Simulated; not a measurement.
# W(100) slab, 5 layers: the cell at rest

Wanted: the relaxed cell of W(100) slab, 5 layers.

Calculated with an electronic-structure code; DFT PBEsol, scalar-relativistic, plane waves, PAW; PAW set soft_1.

## 1. The starting structure

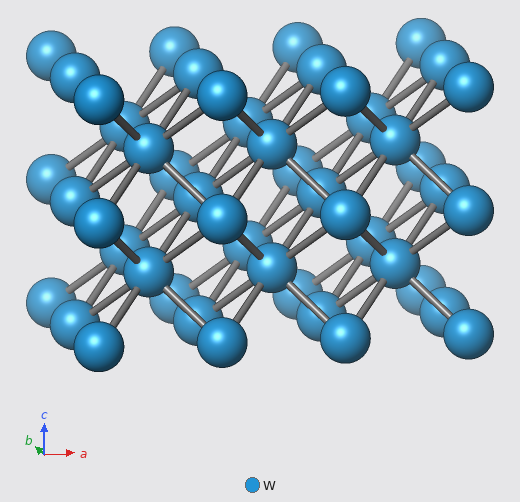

The cell as given, slightly off an axis (tungsten blue). 3×2×1 cells are drawn. Some periodic images of atoms are drawn too.

The cell holds 5 atoms: 5 W. Cell: a = 3.165 Å, b = 3.165 Å, c = 19.330 Å, α = 90.0°, β = 90.0°, γ = 90.0°. Vacuum lies along c.

## 2. Probe on a coarse mesh

A quick single point on a coarse mesh tells whether the cell has a gap and how far it is from rest, which sets the k mesh and smearing that follow.

The program solves this slab on a cell height of its own, 36.5 Å, in place of the one typed.

The input, input.yaml:

```yaml
crystal:
  lattice:
    - [3.165, 0.0, 0.0]
    - [0.0, 3.165, 0.0]
    - [0.0, 0.0, 19.33]
  atoms:
    - { symbol: W, position: [0.0, 0.0, 0.336265] }
    - { symbol: W, position: [0.5, 0.5, 0.418132] }
    - { symbol: W, position: [0.0, 0.0, 0.5] }
    - { symbol: W, position: [0.5, 0.5, 0.581868] }
    - { symbol: W, position: [0.0, 0.0, 0.663735] }
  periodic: [true, true, false]
kpoints:
  mp_grid: { grid: [6, 6, 1] }
hamiltonian:
  xc: pbesol
  pseudopotentials: { kind: paw, paw: { folder: soft_1 }, xc_functional: pbe }
scf:
  occupations: { method: gaussian, width: 0.1 }
output:
  forces: true
  stress: true
  eigenvalues: true
```

Launch:

```bash
dft run input.yaml --threads 8 --pin off --max-ram 16384MiB --backend cpu --events-out ev --progress --plain --runs-dir out
```

Numbers of over 12 decimals in the logs are rounded to 6 here.

The log of the run:

```text
[...]
k-point 0: bands = [... 31 lower, -4.9851, -4.9851, -4.6783, -4.5916, -4.5479, -4.1576, -4.1576, -3.9076, ... 3 higher]
  k-point 1: bands = [... 31 lower, -5.1120, -5.0154, -4.8099, -4.7838, -4.1568, -4.0115, -3.4457, -3.1487, ... 3 higher]
  k-point 2: bands = [... 31 lower, -5.5663, -5.1919, -5.0825, -5.0036, -3.8264, -3.8151, -3.6468, -3.0786, ... 3 higher]
  k-point 9: bands = [... 31 lower, -5.1626, -5.1626, -2.5245, -2.4815, -2.4815, -2.3383, -1.8995, -1.8995, ... 3 higher]
[key lines of the parts left out:]
SCF converged after 10 iterations
Free energy (F): -51281.995303 eV
Fermi energy:    -4.259091 eV
P = ½ c Tr σ = -17.2016 N/m
```

The job ended after 2.1 s (8 threads of Arm Neoverse V1, shared host; peak memory 1 GiB).

Numbers from this step:

| Property | Result |
| --- | --- |
| gap on the k-mesh | 0 eV |
| area per atom | 2.003 Å² |

The coarse mesh shows no gap.

## 3. Coarse relaxation

A rough relaxation comes first, because large forces or stress need no tight tolerances yet.

The program solves this slab on a cell height of its own, 36.5 Å, in place of the one typed.

Changes to input.yaml since step 2:

```diff
@@ -23 +23,6 @@
   eigenvalues: true
+relax:
+  adjacent_minimum: "off"
+  f_tol: 0.05
+  max_steps: 80
+  cell: { stress_2d_tol: 0.02 }
```

The log of the run:

```text
[...]
Crystal: 5 atoms, lattice volume = 365.228 Å³
Basis set: ecut = 420 eV, 7185 PW (Γ), exchange–correlation on 48×48×500 points (8 copies of the dense FFT grid, shifted against one another)
Bands: 42, of which v1, the nominal top of the filled ones, is band 35 counted from 1 (34 counted from 0)
Symmetry: 16 space group operations
[...]
cell:  # Å, volume = 346.3194 Å³
    - [3.081982, 0, 0.0]
    - [0, 3.081982, 0.0]
    - [0.0, 0.0, 36.4599902]
  atoms:
    - { symbol: W, position: [0, 0, 0.179848] }
    - { symbol: W, position: [0.5, 0.5, 0.220632] }
    - { symbol: W, position: [0, 0, 0.265085] }
    - { symbol: W, position: [0.5, 0.5, 0.309538] }
    - { symbol: W, position: [0, 0, 0.350322] }
[key lines of the parts left out:]
SCF converged after 7 iterations
Free energy (F): -51282.457503 eV
Fermi energy:    -4.268694 eV
P = ½ c Tr σ = -0.0094 N/m
```

Wall time 19 s (8 threads); peak memory 1 GiB; 2.3 min of CPU time.

Step by step:

```
step  energy less that of the first step (eV)  largest force component (eV/Å)  volume (Å³)
   1                                   0.0000                          1.8148       365.23
   2                                   0.0129                          2.5830       342.48
   3                                  -0.4472                          0.2847       348.14
   4                                  -0.4543                          0.2946       347.97
   5                                  -0.4637                          0.0438       346.83
   6                                  -0.4639                          0.0406       346.47
   7                                  -0.4640                          0.0077       346.20
   8                                  -0.4640                          0.0003       346.32
  9*                                  -0.4622                          0.0004       346.32
```

Relaxation steps marked * repeat the geometry before them on a plane-wave basis chosen anew for their cell, so energy and pressure can jump there. Relaxation step 2 was tried and not accepted.

Forces are held to the 16 operations that the run works with; a distortion that breaks them can't arise in this run.

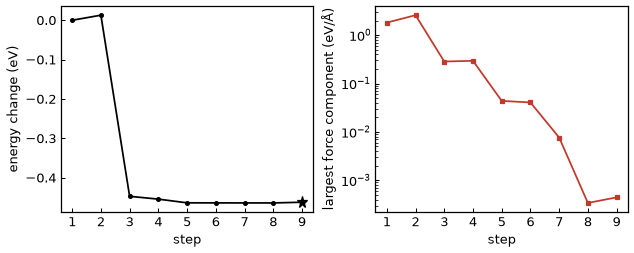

Energy and largest force along the relaxation. Stars mark steps on a basis chosen anew.

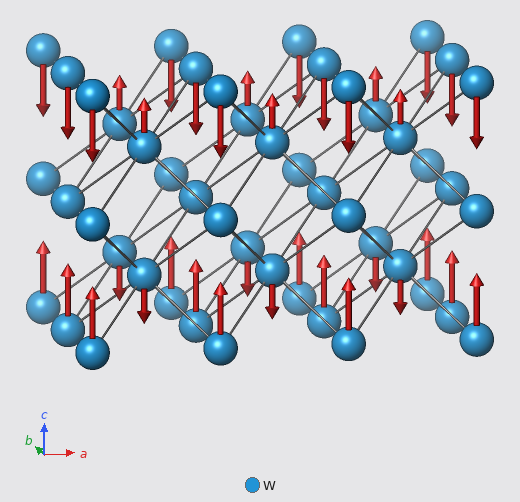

Displacements in the relaxation, exaggerated, measured against the changing cell; the longest in the cell stands for 0.06 Å. 3×2×1 cells are drawn. Some periodic images of atoms are drawn too.

```
cell as run  before  after  change
      a (Å)   3.165  3.082  -2.6 %
      b (Å)   3.165  3.082  -2.6 %
```

The atoms that moved most (Å, along periodic axes as changes of fractional coordinates times the final cell, across vacuum about the mean position):

| atom | dx | dy | dz | length |
| --- | --- | --- | --- | --- |
| W1 | 0.000 | 0.000 | 0.057 | 0.057 |
| W5 | 0.000 | 0.000 | -0.057 | 0.057 |
| W2 | 0.000 | 0.000 | -0.038 | 0.038 |
| W4 | 0.000 | 0.000 | 0.038 | 0.038 |

The relaxed structure:

```xyz
5
Lattice="3.0820 0.0000 0.0000 0.0000 3.0820 0.0000 0.0000 0.0000 36.4600" Properties=species:S:1:pos:R:3
W     0.0000    0.0000    6.5573
W     1.5410    1.5410    8.0442
W     0.0000    0.0000    9.6650
W     1.5410    1.5410   11.2858
W     0.0000    0.0000   12.7727
```

Numbers from this step:

```yaml
area_per_atom: 1.9 Å²
```

The relaxation ends with a largest force component of 4.4e-4 eV/Å.

## 4. Bringing the structure to rest

The cell and atoms are relaxed, since residual forces and stress would shift the frequencies.

The input, input.yaml:

```yaml
crystal:
  lattice:
    - [3.0819821326, 0.0, 0.0]
    - [0.0, 3.0819821326, 0.0]
    - [0.0, 0.0, 36.4599902]
  atoms:
    - { symbol: W, position: [0.0, 0.0, 0.1798479233] }
    - { symbol: W, position: [0.5, 0.5, 0.2206321228] }
    - { symbol: W, position: [0.0, 0.0, 0.2650850959] }
    - { symbol: W, position: [0.5, 0.5, 0.309538069] }
    - { symbol: W, position: [0.0, 0.0, 0.3503222686] }
  periodic: [true, true, false]
kpoints:
  mp_grid: { grid: [12, 12, 1] }
hamiltonian:
  xc: pbesol
  pseudopotentials: { kind: paw, paw: { folder: soft_1 }, xc_functional: pbe }
scf:
  occupations: { method: gaussian, width: 0.1 }
output:
  forces: true
  stress: true
  eigenvalues: true
  write_density: true
  write_potential: true
  elf: true
  volumetric_format: npy
relax:
  adjacent_minimum: "off"
  f_tol: 0.005
  max_steps: 80
  cell: { stress_2d_tol: 0.02 }
```

The log of the run:

```text
[...]
Crystal: 5 atoms, lattice volume = 346.319 Å³
Basis set: ecut = 420 eV, 6801 PW (Γ), exchange–correlation on 48×48×500 points (8 copies of the dense FFT grid, shifted against one another)
Bands: 42, of which v1, the nominal top of the filled ones, is band 35 counted from 1 (34 counted from 0)
[... 1 set-up line as in the run before ...]
[...]
k-points: 28 of 144
[...]
SCF iter   1: F=—  HF=-51286.492203 eV  |F-HF|=—  |Δ(HF+E_count)|=         —  Δρ=3.80e-2  dr2=3.49e1  ethr=3.10e-3  ⟨swp⟩=12.8  Hψ=8005  notcnv=0
[...]
SCF iter  12: F=-51282.543150 eV  HF=-51282.543150 eV  |F-HF|=6.72e-9  |Δ(HF+E_count)|=   2.55e-8  Δρ=2.51e-7  dr2=2.22e-10  ethr=4.54e-12  ⟨swp⟩=11.5  Hψ=9916  notcnv=0
SCF 1 converged in 12 iterations: F = -51282.543150 eV  dr2 = 2.22e-10
[...]
relax step   1: F+E_penalty+E_count = -51282.54314998 eV  Δ(F+E_penalty+E_count) = +0.000e0 eV  max|allowed force component| = 5.949e-2 eV/Å  Δτ_max = 0.0000 Å  P = -0.550 N/m  Ω = 346.319 Å³  fix = [c, alpha, beta]  reactions: c +0.000 N/m  (12 SCF iters, dr2 threshold 1.00e-7 eV, accepted)
Crystal: 5 atoms, lattice volume = 345.006 Å³
Basis set: ecut = 420 eV, 6785 PW (Γ), exchange–correlation on 48×48×500 points (8 copies of the dense FFT grid, shifted against one another)
[...]
SCF iter   6: F=-51282.542308 eV  HF=-51282.542308 eV  |F-HF|=1.55e-7  |Δ(HF+E_count)|=   7.97e-7  Δρ=3.44e-6  dr2=7.13e-8  ethr=4.11e-10  ⟨swp⟩=21.9  Hψ=13523  notcnv=0
SCF 2 converged in 6 iterations: F = -51282.542308 eV  dr2 = 7.13e-8
relax step   2: F+E_penalty+E_count = -51282.54230844 eV  Δ(F+E_penalty+E_count) = +8.415e-4 eV  max|allowed force component| = 1.120e-1 eV/Å  Δτ_max = 0.0077 Å  P = +1.077 N/m  Ω = 345.006 Å³  energy of the carried Pulay correction = +1.430e-4 eV  fix = [c, alpha, beta]  (6 SCF iters, dr2 threshold 2.87e-7 eV, rejected (line search))
Crystal: 5 atoms, lattice volume = 345.773 Å³
[...]
SCF iter  11: F=-51282.543584 eV  HF=-51282.543584 eV  |F-HF|=7.28e-12  |Δ(HF+E_count)|=  1.02e-10  Δρ=8.37e-9  dr2=2.87e-13  ethr=1.00e-12  ⟨swp⟩=8.4  Hψ=6112  notcnv=0
SCF 3 converged in 11 iterations: F = -51282.543584 eV  dr2 = 2.87e-13
relax step   3: F+E_penalty+E_count = -51282.54358397 eV  Δ(F+E_penalty+E_count) = -4.340e-4 eV  max|allowed force component| = 3.811e-3 eV/Å  Δτ_max = 0.0013 Å  P = +0.015 N/m  Ω = 345.773 Å³  energy of the carried Pulay correction = +5.947e-5 eV  fix = [c, alpha, beta]  reactions: c +0.000 N/m  (11 SCF iters, accepted)
[...]
SCF iter   5: F=-51282.543530 eV  HF=-51282.543530 eV  |F-HF|=2.33e-10  |Δ(HF+E_count)|=  3.71e-10  Δρ=1.54e-8  dr2=2.01e-12  ethr=1.00e-12  ⟨swp⟩=15.6  Hψ=9803  notcnv=0
SCF 4 converged in 5 iterations: F = -51282.543530 eV  dr2 = 2.01e-12
relax step   4: F+E_penalty+E_count = -51282.54352990 eV  Δ(F+E_penalty+E_count) = +5.407e-5 eV  max|allowed force component| = 3.814e-3 eV/Å  Δτ_max = 0.0000 Å  P = +0.015 N/m  Ω = 345.773 Å³  fix = [c, alpha, beta]  reactions: c +0.000 N/m  stress off target by 1.53e-2 N/m on what of the cell is left free  SCF on the basis re-selected at this cell (its energy is not comparable with the rows above)  (5 SCF iters)
[...]
SCF converged after 5 iterations
Free energy (F): -51282.543530 eV
[...]
Internal energy: -51282.514470 eV  (E = F + TS)
E sigma→0 (E₀):  -51282.529000 eV
Entropy (-TS):   -0.029060 eV (-5.812 meV/atom)
Fermi energy:    -4.343385 eV
[...]
--- Forces (eV/Å), atoms counted from 1 ---
  atom   1  W     -0.00000000     0.00000000     0.00321951
  atom   2  W      0.00000000     0.00000000     0.00381407
  atom   3  W     -0.00000000    -0.00000000     0.00000000
  atom   4  W      0.00000000     0.00000000    -0.00381407
  atom   5  W     -0.00000000     0.00000000    -0.00321951
  max |Σ_I F_I| component: 4.32e-28 eV/Å
--- 2D stress c σ (N/m, compression-positive) ---
        0.015252       0.000000       0.000000
        0.000000       0.015252       0.000000
        0.000000       0.000000       0.000000
  P = ½ c Tr σ = 0.0153 N/m
--- Band table (eV; the first three rows and the last of 28) ---
  k-point 0: bands = [... 31 lower, -5.0102, -4.9799, -4.7514, -4.6259, -4.5757, -4.1277, -4.1277, -4.1223, ... 3 higher]
  k-point 1: bands = [... 31 lower, -5.0149, -4.9506, -4.7599, -4.6752, -4.5352, -4.4099, -3.6545, -3.5248, ... 3 higher]
  k-point 2: bands = [... 31 lower, -5.2216, -5.1300, -5.0391, -4.9686, -4.1066, -3.9772, -3.3417, -3.2241, ... 3 higher]
  k-point 27: bands = [... 31 lower, -5.1458, -5.1458, -2.3206, -2.3206, -2.2364, -2.0889, -1.6449, -1.6449, ... 3 higher]
--- Relaxed structure (3 steps of the walk, 2 accepted, 1 SCFs on fresh bases) ---
[...]
cell:  # Å, volume = 345.7726 Å³
    - [3.079548, 0.0, 0.0]
    - [0.0, 3.079548, 0.0]
    - [0.0, 0.0, 36.4599902]
  atoms:
    - { symbol: W, position: [0, 0.0, 0.179880] }
    - { symbol: W, position: [0.5, 0.5, 0.220598] }
    - { symbol: W, position: [0, 0.0, 0.265085] }
    - { symbol: W, position: [0.5, 0.5, 0.309572] }
    - { symbol: W, position: [0, 0.0, 0.350290] }
```

Run time: 23 s. Hardware: 8 threads; peak memory 1.2 GiB.

Little changed from the start: no atom moved by 0.005 Å and no cell edge by 0.1 %.

This step gave:

- area per atom: 1.897 Å²

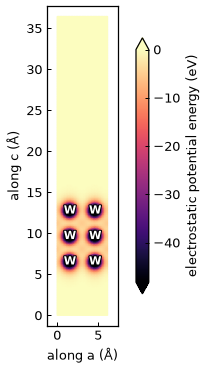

Electrostatic potential energy in the ac plane at fractional y = 0.000, with atoms of W within 0.2 Å of it. With pseudopotentials it is smooth inside the atoms' cores, unlike the true potential. The map starts off the cell's origin, so that atoms lie inside it.

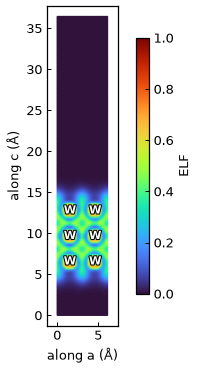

ELF in the ac plane at fractional y = 0.000, with atoms of W within 0.2 Å of it. It is the smooth field of the valence electrons, not physical close to the nuclei. The map starts off the cell's origin, so that atoms lie inside it.

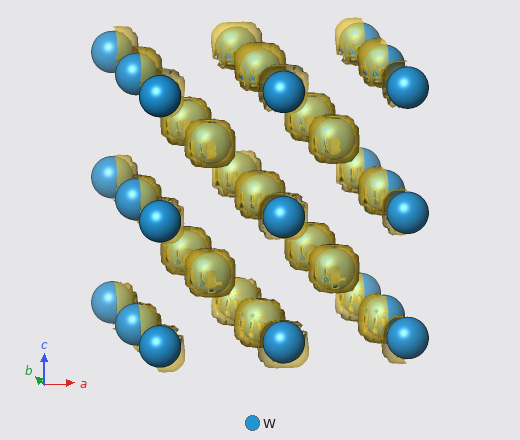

Surface of ELF = 0.65. 2×2×1 cells are drawn.

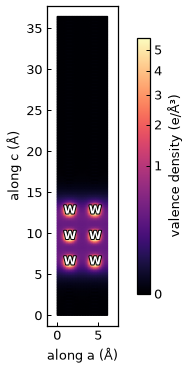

Valence density in the ac plane at fractional y = 0.000, with atoms of W within 0.2 Å of it. It is the smooth field of the valence electrons, not physical close to the nuclei. The map starts off the cell's origin, so that atoms lie inside it. The colour scale is stretched toward low values.

## 5. Tight relaxation

Phonons need a cell at rest on their own settings, so the relaxation is repeated with tight tolerances on forces and stress on the k mesh and occupations of the first response run.

input.yaml, the sections that differ from step 4:

```yaml
crystal:
  lattice:
    - [3.079548276, 0.0, 0.0]
    - [0.0, 3.079548276, 0.0]
    - [0.0, 0.0, 36.4599902]
  atoms:
    - { symbol: W, position: [0.0, 0.0, 0.1798803616] }
    - { symbol: W, position: [0.5, 0.5, 0.2205977528] }
    - { symbol: W, position: [0.0, 0.0, 0.2650850959] }
    - { symbol: W, position: [0.5, 0.5, 0.309572439] }
    - { symbol: W, position: [0.0, 0.0, 0.3502898302] }
  periodic: [true, true, false]
scf:
  occupations: { method: methfessel_paxton, width: 0.2 }
relax:
  adjacent_minimum: "off"
  f_tol: 0.001
  max_steps: 60
  cell: { stress_2d_tol: 0.002 }
# kpoints, hamiltonian, output: as in step 4
```

The log of the run:

```text
[...]
Crystal: 5 atoms, lattice volume = 345.773 Å³
Basis set: ecut = 420 eV, 6801 PW (Γ), exchange–correlation on 48×48×500 points (8 copies of the dense FFT grid, shifted against one another)
Bands: 42, of which v1, the nominal top of the filled ones, is band 35 counted from 1 (34 counted from 0)
[... 1 set-up line as in the run before ...]
[...]
k-points: 28 of 144
[...]
--- Relaxed structure (5 steps of the walk, 4 accepted, 1 SCFs on fresh bases) ---
[...]
cell:  # Å, volume = 345.8707 Å³
    - [3.079985, 0, 0.0]
    - [0, 3.079985, 0.0]
    - [0.0, 0.0, 36.4599902]
  atoms:
    - { symbol: W, position: [0, 0, 0.179919] }
    - { symbol: W, position: [0.5, 0.5, 0.220614] }
    - { symbol: W, position: [0, 0, 0.265085] }
    - { symbol: W, position: [0.5, 0.5, 0.309556] }
    - { symbol: W, position: [0, 0, 0.350251] }
[key lines of the parts left out:]
SCF converged after 9 iterations
Free energy (F): -51282.529342 eV
Fermi energy:    -4.334571 eV
P = ½ c Tr σ = 0.0004 N/m
```

It took 32 s on 8 threads; peak memory 1.2 GiB.

Little changed from the start: no atom moved by 0.005 Å and no cell edge by 0.1 %.

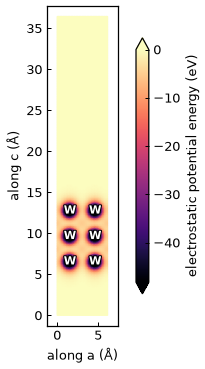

Electrostatic potential energy in the ac plane at fractional y = 0.000, with atoms of W within 0.2 Å of it. With pseudopotentials it is smooth inside the atoms' cores, unlike the true potential. The map starts off the cell's origin, so that atoms lie inside it.

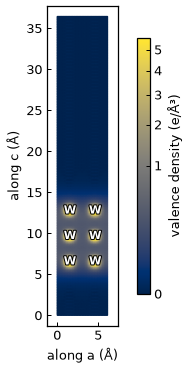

Valence density in the ac plane at fractional y = 0.000, with atoms of W within 0.2 Å of it. It is the smooth field of the valence electrons, not physical close to the nuclei. The map starts off the cell's origin, so that atoms lie inside it. The colour scale is stretched toward low values.

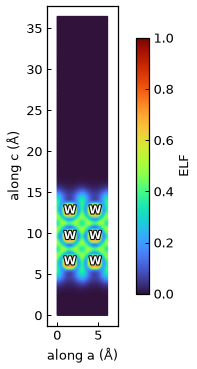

ELF in the ac plane at fractional y = 0.000, with atoms of W within 0.2 Å of it. It is the smooth field of the valence electrons, not physical close to the nuclei. The map starts off the cell's origin, so that atoms lie inside it.

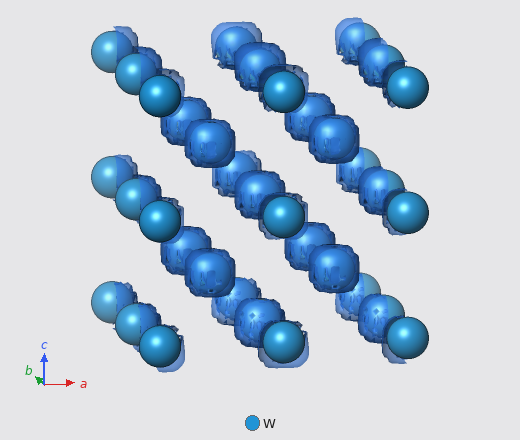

Surface of ELF = 0.65. 2×2×1 cells are drawn.

The largest force component left is 0.034 meV/Å, within the tolerances set.

## 6. What came out

```yaml
space_group_after_relaxation_within_0p01_a: P4/mmm
lattice_constant_a: 3.080 Å
lattice_constant_b: 3.080 Å
area_per_atom: 1.90 Å²
```

The largest force component left is 0.034 meV/Å, within the tolerances set. The relaxation keeps the symmetry of its start, so it says nothing on stability against lower symmetry. Spin-orbit coupling is left out, which can matter for the heavy elements here. The PAW files were made for PBE and serve the other functionals too. The starting cell was built on a prototype and not taken from a measurement.

[Logs are printed without paths, hosts, clocks, repeated set-up lines and the standing remarks that a program may print on its own settings, such as how far it seeks lower states.]

[Hosts, paths, dates, database ids (printed as entryN), source tags and the programs' standing remarks are cut or masked in the printed files.]
